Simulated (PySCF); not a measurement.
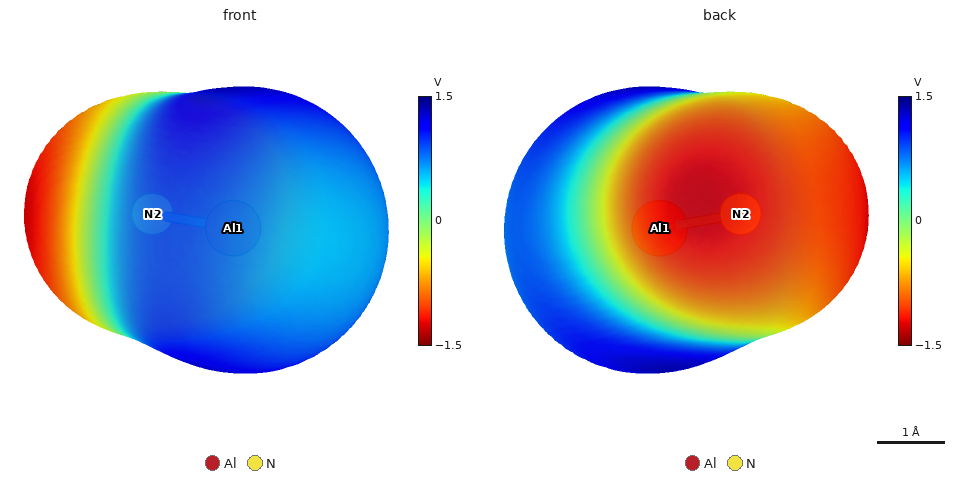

*AlN (triplet). The electrostatic potential painted on the density surface at 0.001 e/bohr³, seen from the front and from behind; red is negative and blue positive.*

Level of theory: PBE0/def2-TZVPP, non-relativistic Hamiltonian with scalar-relativistic core potentials where named, at a bond length of 1.792 Å (PySCF 2.14.0).

```xyz
2

Al    0.0000    0.0000   -0.6123
N     0.0000    0.0000    1.1797
```

**Describe the electrostatic potential map.**

The most negative region (about −1.3 V, or −30 kcal/mol for a unit charge) lies over N2, the most positive (about +1.3 V, or +30 kcal/mol for a unit charge) over Al1. N2 is a likely acceptor of a hydrogen bond.
